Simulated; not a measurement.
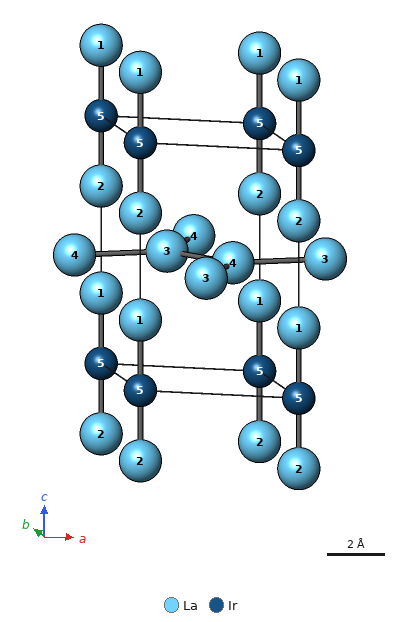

**Figure 1.** The structure as given in the input (ball-and-stick view of the cell of the calculation, seen slightly off an axis; bonded neighbours outside the cell are drawn too; atoms are numbered from 1 in the order of the input). An atom can appear more than once, as a periodic image.

# Geometry relaxation, with input and output: La4Ir (part 1 of 2)

- system: La4Ir (P6/mmm, 5 atoms in the cell)
- method: DFT PBE, scalar-relativistic, plane waves, PAW, no spin polarisation

The structure was made by a generator, so it may or may not be a known phase. Figures and captions count atoms from 1; the log counts them from 0 in places.

## Log
```
Engine: dft, aarch64-unknown-linux-gnu
Pseudopotentials: kind: paw
Pseudopotential: La, paw, valence charge 11, recommended cutoff 420 eV (normal), La.paw
Pseudopotential: Ir, paw, valence charge 17, recommended cutoff 420 eV (normal), Ir.paw
Functional definition: PBE
  parameter kappa = 0.804
  parameter beta = 0.06672455060314922
  exchange = pbe_x(kappa = kappa, mu = beta*pi^2/3)
  correlation = pbe_c(beta = beta)
Crystal: 5 atoms, lattice volume = 256.046 Å³
Basis set: ecut = 420 eV, 5057 PW (Γ), exchange–correlation on 80×80×120 points (8 copies of the dense FFT grid, shifted against one another)
Bands: 37, of which v1, the nominal top of the filled ones, is band 31 counted from 1 (30 counted from 0)
Symmetry: 24 space group operations
Space group: P6/mmm (ITA 191), of the structure as read, at distance tolerance 6.3e-5 Å
k-points: 21 of 144
Non-local potential: La, projectors of the file, l = 0: 3, l = 1: 2, l = 2: 2, l = 3: 3
Non-local potential: Ir, projectors of the file, l = 0: 3, l = 1: 2, l = 2: 2, l = 3: 1
PAW form: soft (Blöchl's): semilocal exchange-correlation on the pseudo side does not see the compensation charge
PAW one-centre angular grid: La, 590 points (default); XC on 64 Gauss nodes
PAW one-centre angular grid: Ir, 590 points (default); XC on 64 Gauss nodes
Initial density: superposition of atomic densities (neutral atoms: chi_scale 0, normalization atom), corrected by the library's trained network
Initial wavefunctions: pseudopotential atomic-orbital guess
Functional: x = pbe(κ = 0.804, μ = 0.2195149727645171), c = pbe(β = 0.06672455060314922)
SCF iter   1: F=—  HF=-36931.149136 eV  |F-HF|=—  |Δ(HF+E_count)|=         —  Δρ=1.04e-2  dr2=1.59e0  ethr=1.77e-3  ⟨swp⟩=6.5  Hψ=3527  notcnv=0
preconditioner: auto → LDOS  [metal: Δε(μ)=0.022 eV  Ē_g=1.757 eV  σ=0.100 eV  W_gap=0.12  n_scr=36 (ndim 8)  ℏωp=10.6 eV  f_vac=0.135  D(μ)=6.31/eV (n_scr^D=34)  β→1.0]
SCF iter   2: F=—  HF=-36930.984909 eV  |F-HF|=—  |Δ(HF+E_count)|=   1.64e-1  Δρ=6.81e-3  dr2=1.82e-1  ethr=1.77e-3  ⟨swp⟩=7.3  Hψ=2007  notcnv=0  defer=16
SCF iter   3: F=—  HF=-36930.979793 eV  |F-HF|=—  |Δ(HF+E_count)|=   5.12e-3  Δρ=3.38e-3  dr2=7.12e-2  ethr=2.98e-4  ⟨swp⟩=4.7  Hψ=1669  notcnv=0  defer=13
SCF iter   4: F=—  HF=-36930.970191 eV  |F-HF|=—  |Δ(HF+E_count)|=   9.60e-3  Δρ=1.31e-3  dr2=1.53e-2  ethr=1.17e-4  ⟨swp⟩=2.9  Hψ=1164  notcnv=0  defer=11
SCF iter   5: F=—  HF=-36930.968436 eV  |F-HF|=—  |Δ(HF+E_count)|=   1.76e-3  Δρ=2.96e-4  dr2=7.08e-4  ethr=2.51e-5  ⟨swp⟩=3.0  Hψ=1077  notcnv=0  defer=11
SCF iter   6: F=—  HF=-36930.968558 eV  |F-HF|=—  |Δ(HF+E_count)|=   1.22e-4  Δρ=7.07e-5  dr2=1.45e-5  ethr=1.16e-6  ⟨swp⟩=2.6  Hψ=1408  notcnv=0  defer=11
SCF iter   7: F=—  HF=-36930.968672 eV  |F-HF|=—  |Δ(HF+E_count)|=   1.14e-4  Δρ=2.33e-5  dr2=1.97e-6  ethr=2.37e-8  ⟨swp⟩=2.7  Hψ=1275  notcnv=0  defer=11
SCF iter   8: F=—  HF=-36930.968673 eV  |F-HF|=—  |Δ(HF+E_count)|=   9.91e-7  Δρ=4.70e-6  dr2=1.51e-7  ethr=3.22e-9  ⟨swp⟩=2.1  Hψ=1221  notcnv=0  defer=11
SCF iter   9: F=-36930.968673 eV  HF=-36930.968673 eV  |F-HF|=9.71e-9  |Δ(HF+E_count)|=   1.34e-8  Δρ=2.11e-6  dr2=1.57e-8  ethr=1.64e-10  ⟨swp⟩=24.6  Hψ=7784  notcnv=0
SCF 1 converged in 9 iterations: F = -36930.968673 eV  dr2 = 1.57e-8
  greatest PAW one-centre occupation: 1.002 electrons in one spin orbital (limit 2), on the Ir atom at site 4 (counted from 0), in its partial waves of l = 1
relax step   1: F+E_penalty+E_count = -36930.96867267 eV  Δ(F+E_penalty+E_count) = +0.000e0 eV  max|allowed force component| = 9.707e-2 eV/Å  Δτ_max = 0.0000 Å  P = +0.007 GPa  Ω = 256.046 Å³  (9 SCF iters, dr2 threshold 1.00e-7 eV, accepted)
Crystal: 5 atoms, lattice volume = 255.801 Å³
Basis set: ecut = 420 eV, 5033 PW (Γ), exchange–correlation on 80×80×120 points (8 copies of the dense FFT grid, shifted against one another)
Initial density: handed on by an earlier stage of this run
Initial wavefunctions: those handed on with the density
iter 1 solved again at ethr=1.62e-4 eV; its pass at ethr=3.10e-3 eV (dr2=9.90e-2 eV) is discarded
SCF iter   1: F=—  HF=-36930.998921 eV  |F-HF|=—  |Δ(HF+E_count)|=         —  Δρ=3.06e-3  dr2=9.82e-2  ethr=1.62e-4  ⟨swp⟩=1.2  Hψ=4516  notcnv=0
preconditioner: auto → LDOS  [metal: Δε(μ)=0.009 eV  Ē_g=1.902 eV  σ=0.100 eV  W_gap=0.05  n_scr=34 (ndim 8)  ℏωp=10.6 eV  f_vac=0.172  D(μ)=6.47/eV (n_scr^D=34)  β→1.0]
SCF iter   2: F=—  HF=-36930.988601 eV  |F-HF|=—  |Δ(HF+E_count)|=   1.03e-2  Δρ=1.67e-3  dr2=1.37e-2  ethr=1.61e-4  ⟨swp⟩=2.0  Hψ=1019  notcnv=0
SCF iter   3: F=—  HF=-36930.987804 eV  |F-HF|=—  |Δ(HF+E_count)|=   7.97e-4  Δρ=8.65e-4  dr2=3.67e-3  ethr=2.25e-5  ⟨swp⟩=2.0  Hψ=1376  notcnv=0
SCF iter   4: F=—  HF=-36930.987473 eV  |F-HF|=—  |Δ(HF+E_count)|=   3.31e-4  Δρ=1.75e-4  dr2=2.24e-4  ethr=6.02e-6  ⟨swp⟩=2.0  Hψ=956  notcnv=0
SCF iter   5: F=—  HF=-36930.987455 eV  |F-HF|=—  |Δ(HF+E_count)|=   1.84e-5  Δρ=4.33e-5  dr2=8.97e-6  ethr=3.67e-7  ⟨swp⟩=2.0  Hψ=1146  notcnv=0
SCF iter   6: F=—  HF=-36930.987459 eV  |F-HF|=—  |Δ(HF+E_count)|=   4.45e-6  Δρ=1.14e-5  dr2=6.49e-7  ethr=1.47e-8  ⟨swp⟩=2.1  Hψ=1370  notcnv=0
SCF iter   7: F=-36930.987460 eV  HF=-36930.987460 eV  |F-HF|=1.70e-8  |Δ(HF+E_count)|=   5.05e-7  Δρ=4.30e-6  dr2=9.49e-8  ethr=8.20e-10  ⟨swp⟩=16.0  Hψ=7112  notcnv=0
the search or the solves at the SCF's close seem to have found levels that the self-consistency loop had missed (the run counts 1). By its estimate they hold under 1e-12 electrons; where the run keeps them, the occupations were computed again with them
SCF 2 converged in 7 iterations: F = -36930.987460 eV  dr2 = 9.49e-8
relax step   2: F+E_penalty+E_count = -36930.98745972 eV  Δ(F+E_penalty+E_count) = -1.879e-2 eV  max|allowed force component| = 5.239e-2 eV/Å  Δτ_max = 0.0476 Å  P = -0.005 GPa  Ω = 255.801 Å³  energy of the carried Pulay correction = +9.707e-6 eV  (7 SCF iters, dr2 threshold 5.00e-7 eV, accepted)
Crystal: 5 atoms, lattice volume = 256.735 Å³
Basis set: ecut = 420 eV, 5021 PW (Γ), exchange–correlation on 80×80×120 points (8 copies of the dense FFT grid, shifted against one another)
iter 1 solved again at ethr=1.96e-5 eV; its pass at ethr=3.10e-3 eV (dr2=1.20e-2 eV) is discarded
SCF iter   1: F=—  HF=-36930.993894 eV  |F-HF|=—  |Δ(HF+E_count)|=         —  Δρ=1.30e-3  dr2=1.23e-2  ethr=1.96e-5  ⟨swp⟩=2.5  Hψ=5228  notcnv=0
preconditioner: auto → LDOS  [metal: Δε(μ)=0.039 eV  Ē_g=1.949 eV  σ=0.100 eV  W_gap=0.21  n_scr=40 (ndim 8)  ℏωp=10.6 eV  f_vac=0.175  D(μ)=6.50/eV (n_scr^D=40)  β→1.0]
SCF iter   2: F=—  HF=-36930.991498 eV  |F-HF|=—  |Δ(HF+E_count)|=   2.40e-3  Δρ=4.69e-4  dr2=8.87e-4  ethr=1.96e-5  ⟨swp⟩=2.0  Hψ=1114  notcnv=0
SCF iter   3: F=—  HF=-36930.991589 eV  |F-HF|=—  |Δ(HF+E_count)|=   9.12e-5  Δρ=2.02e-4  dr2=2.29e-4  ethr=1.45e-6  ⟨swp⟩=2.1  Hψ=1245  notcnv=0
SCF iter   4: F=—  HF=-36930.991579 eV  |F-HF|=—  |Δ(HF+E_count)|=   9.68e-6  Δρ=7.57e-5  dr2=3.14e-5  ethr=3.76e-7  ⟨swp⟩=2.0  Hψ=993  notcnv=0
SCF iter   5: F=—  HF=-36930.991576 eV  |F-HF|=—  |Δ(HF+E_count)|=   3.29e-6  Δρ=2.85e-5  dr2=4.22e-6  ethr=5.15e-8  ⟨swp⟩=2.0  Hψ=1282  notcnv=0
SCF iter   6: F=-36930.991576 eV  HF=-36930.991576 eV  |F-HF|=1.74e-8  |Δ(HF+E_count)|=   1.90e-7  Δρ=6.63e-6  dr2=2.07e-7  ethr=5.64e-10  ⟨swp⟩=14.0  Hψ=7959  notcnv=0
SCF 3 converged in 6 iterations: F = -36930.991576 eV  dr2 = 2.07e-7
relax step   3: F+E_penalty+E_count = -36930.99157576 eV  Δ(F+E_penalty+E_count) = -4.116e-3 eV  max|allowed force component| = 2.520e-3 eV/Å  Δτ_max = 0.0233 Å  P = +0.048 GPa  Ω = 256.735 Å³  energy of the carried Pulay correction = -2.730e-5 eV  (6 SCF iters, dr2 threshold 3.44e-7 eV, accepted)
Crystal: 5 atoms, lattice volume = 257.471 Å³
Basis set: ecut = 420 eV, 5045 PW (Γ), exchange–correlation on 80×80×120 points (8 copies of the dense FFT grid, shifted against one another)
iter 1 solved again at ethr=1.02e-5 eV; its pass at ethr=3.10e-3 eV (dr2=6.20e-3 eV) is discarded
SCF iter   1: F=—  HF=-36930.992598 eV  |F-HF|=—  |Δ(HF+E_count)|=         —  Δρ=7.47e-4  dr2=7.30e-3  ethr=1.02e-5  ⟨swp⟩=2.4  Hψ=4472  notcnv=0
preconditioner: auto → LDOS  [metal: Δε(μ)=0.038 eV  Ē_g=1.956 eV  σ=0.100 eV  W_gap=0.21  n_scr=40 (ndim 8)  ℏωp=10.6 eV  f_vac=0.176  D(μ)=6.50/eV (n_scr^D=40)  β→1.0]
SCF iter   2: F=—  HF=-36930.991961 eV  |F-HF|=—  |Δ(HF+E_count)|=   6.37e-4  Δρ=5.33e-4  dr2=1.63e-3  ethr=1.02e-5  ⟨swp⟩=2.0  Hψ=1000  notcnv=0
SCF iter   3: F=—  HF=-36930.991840 eV  |F-HF|=—  |Δ(HF+E_count)|=   1.22e-4  Δρ=2.35e-4  dr2=2.80e-4  ethr=2.68e-6  ⟨swp⟩=2.0  Hψ=1012  notcnv=0
SCF iter   4: F=—  HF=-36930.991811 eV  |F-HF|=—  |Δ(HF+E_count)|=   2.85e-5  Δρ=3.78e-5  dr2=1.33e-5  ethr=4.58e-7  ⟨swp⟩=2.0  Hψ=932  notcnv=0
SCF iter   5: F=—  HF=-36930.991822 eV  |F-HF|=—  |Δ(HF+E_count)|=   1.05e-5  Δρ=1.05e-5  dr2=4.99e-7  ethr=2.18e-8  ⟨swp⟩=2.2  Hψ=1264  notcnv=0
SCF iter   6: F=—  HF=-36930.991822 eV  |F-HF|=—  |Δ(HF+E_count)|=   3.35e-7  Δρ=3.13e-6  dr2=4.81e-8  ethr=8.18e-10  ⟨swp⟩=2.2  Hψ=1391  notcnv=0
SCF iter   7: F=-36930.991822 eV  HF=-36930.991822 eV  |F-HF|=3.93e-10  |Δ(HF+E_count)|=   4.62e-8  Δρ=1.10e-6  dr2=6.65e-9  ethr=5.08e-11  ⟨swp⟩=13.0  Hψ=6361  notcnv=0
SCF 4 converged in 7 iterations: F = -36930.991822 eV  dr2 = 6.65e-9
relax step   4: F+E_penalty+E_count = -36930.99182195 eV  Δ(F+E_penalty+E_count) = -2.462e-4 eV  max|allowed force component| = 4.394e-3 eV/Å  Δτ_max = 0.0071 Å  P = -0.003 GPa  Ω = 257.471 Å³  energy of the carried Pulay correction = -5.635e-5 eV  (7 SCF iters, dr2 threshold 3.10e-8 eV, accepted)
Initial wavefunctions: pseudopotential atomic-orbital guess (no wavefunctions were taken with the density)
iter 1 solved again at ethr=7.79e-7 eV; its pass at ethr=3.10e-3 eV (dr2=4.75e-4 eV) is discarded
SCF iter   1: F=—  HF=-36930.990830 eV  |F-HF|=—  |Δ(HF+E_count)|=         —  Δρ=5.74e-5  dr2=6.01e-7  ethr=7.79e-7  ⟨swp⟩=6.4  Hψ=6371  notcnv=0
eigensolver tolerance schedule: the retry pair's looser diagonalisation over-reported the residual by 789.22 of it (diagonalisation noise at 0.25 of the residual, at the tolerance the schedule requests for it); recorded, not acted on — ethr = c·dr2/N_el stays at c = 1.0e-1
preconditioner: auto → LDOS  [metal: Δε(μ)=0.006 eV  Ē_g=1.945 eV  σ=0.100 eV  W_gap=0.03  n_scr=40 (ndim 8)  ℏωp=10.6 eV  f_vac=0.175  D(μ)=6.44/eV (n_scr^D=34)  β→1.0]
SCF iter   2: F=—  HF=-36930.991726 eV  |F-HF|=—  |Δ(HF+E_count)|=   8.95e-4  Δρ=1.03e-5  dr2=4.40e-7  ethr=9.86e-10  ⟨swp⟩=4.0  Hψ=1988  notcnv=0
SCF iter   3: F=—  HF=-36930.991725 eV  |F-HF|=—  |Δ(HF+E_count)|=   1.20e-6  Δρ=3.49e-6  dr2=3.72e-8  ethr=7.22e-10  ⟨swp⟩=2.0  Hψ=989  notcnv=0
SCF iter   4: F=—  HF=-36930.991726 eV  |F-HF|=—  |Δ(HF+E_count)|=   1.26e-6  Δρ=1.79e-6  dr2=1.72e-8  ethr=6.10e-11  ⟨swp⟩=2.2  Hψ=1381  notcnv=0
SCF iter   5: F=—  HF=-36930.991726 eV  |F-HF|=—  |Δ(HF+E_count)|=   5.63e-8  Δρ=6.71e-7  dr2=1.55e-9  ethr=2.82e-11  ⟨swp⟩=2.0  Hψ=1002  notcnv=0
SCF iter   6: F=—  HF=-36930.991726 eV  |F-HF|=—  |Δ(HF+E_count)|=   4.37e-9  Δρ=1.47e-7  dr2=7.99e-11  ethr=2.53e-12  ⟨swp⟩=3.1  Hψ=1598  notcnv=0
SCF iter   7: F=-36930.991726 eV  HF=-36930.991726 eV  |F-HF|=7.28e-12  |Δ(HF+E_count)|=  1.67e-10  Δρ=4.79e-8  dr2=1.42e-11  ethr=1.00e-12  ⟨swp⟩=10.0  Hψ=4589  notcnv=0
SCF 5 converged in 7 iterations: F = -36930.991726 eV  dr2 = 1.42e-11
relax step   5: F+E_penalty+E_count = -36930.99172592 eV  Δ(F+E_penalty+E_count) = +9.604e-5 eV  max|allowed force component| = 4.355e-3 eV/Å  Δτ_max = 0.0000 Å  P = -0.003 GPa  Ω = 257.471 Å³  stress off target by 3.95e-3 GPa  SCF on the basis re-selected at this cell (its energy is not comparable with the rows above)  (7 SCF iters)
```

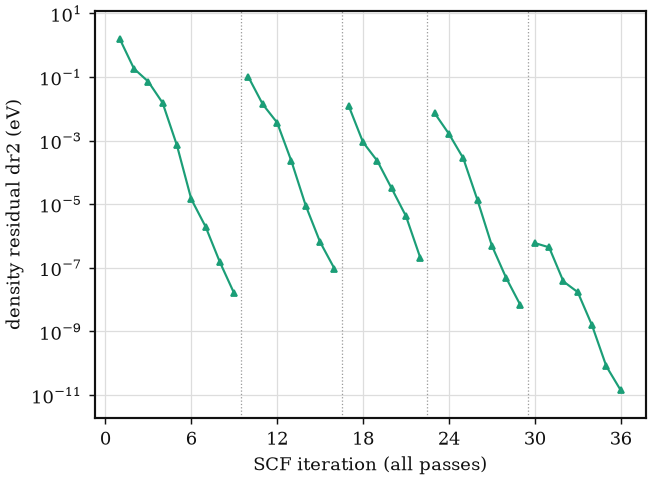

**Figure 2.** Convergence of the self-consistent field: density residual dr2 against the SCF iteration. The dotted lines part the SCF passes of the relaxation: geometry steps, rejected trials and re-solves on a re-selected basis. The 5 passes take 6 to 9 iterations each, 36 in all.

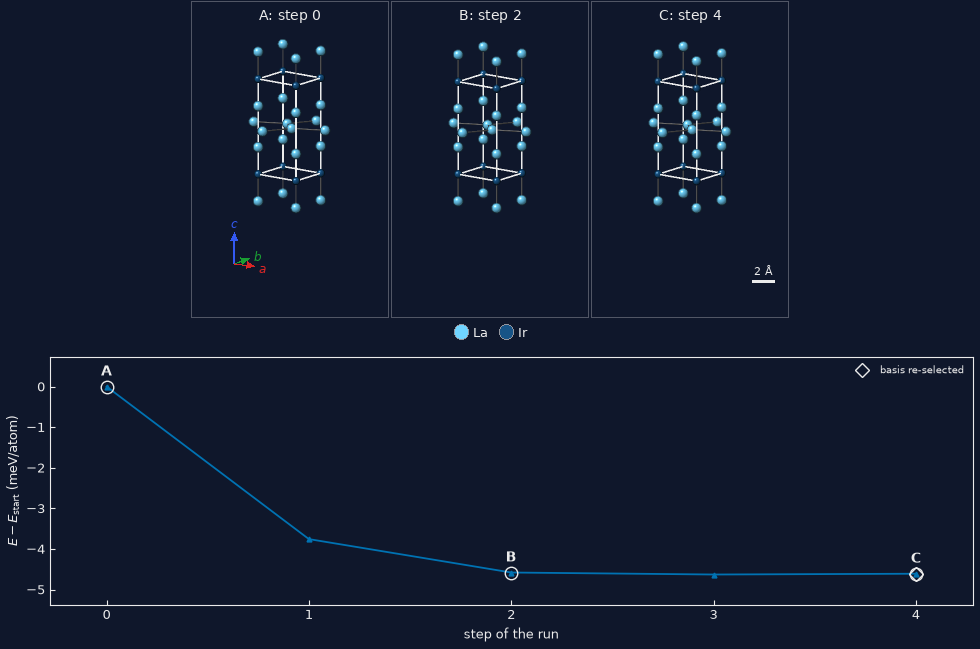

**Figure 3.** Frames of the relaxation (ball-and-stick view of the cell of the calculation, with bonded neighbours outside it, seen slightly off an axis) above the curves, on which the letters mark them (the first geometry is step 0 here and step 1 in the log).

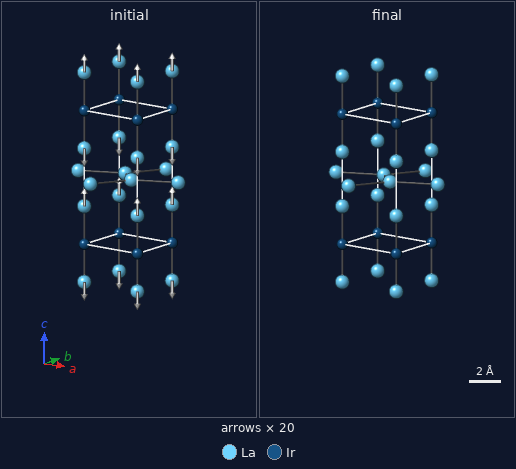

**Figure 4.** Before (left) and after (right) the relaxation, at one scale (ball-and-stick view of the cell of the calculation, with bonded neighbours outside it, seen slightly off an axis). The white arrows give the displacements (without the part carried along by the change of the cell), magnified 20 times. After 3 geometry steps the energy has fallen by 4.6 meV per atom. Largest force component: 0.097 eV/Å at the start, 0.0044 eV/Å at the end. The pressure goes from 0.01 to 0.00 GPa. The largest moves relative to the cell, 0.062 Å, are those of La1 and La2. Ir stays in place. The drawn cell changes as follows: a = b 5.789 → 5.883 Å (+1.6 %), c 8.821 → 8.590 Å (−2.6 %); the volume changes by +0.6 %. Among the contacts that change: La3–La4 3.342 → 3.397 Å. The space group stays P6/mmm (No. 191). A last SCF at the same geometry on a re-selected plane-wave basis shifts the energy by +0.0 meV per atom. (Atoms are counted from 1 in the order of the input.)

Time and hardware: the PBE cell relaxation behind this (5 atoms in its input) took 2.6 min of wall time on one thread of Arm Neoverse N1, with a peak memory of 0.56 GiB. Command: `dft run input.yaml --threads 1 --pin off --max-ram 2560MiB --backend cpu --events-out ev --progress --plain --runs-dir out`. The host was shared with other jobs. The program was a development build.
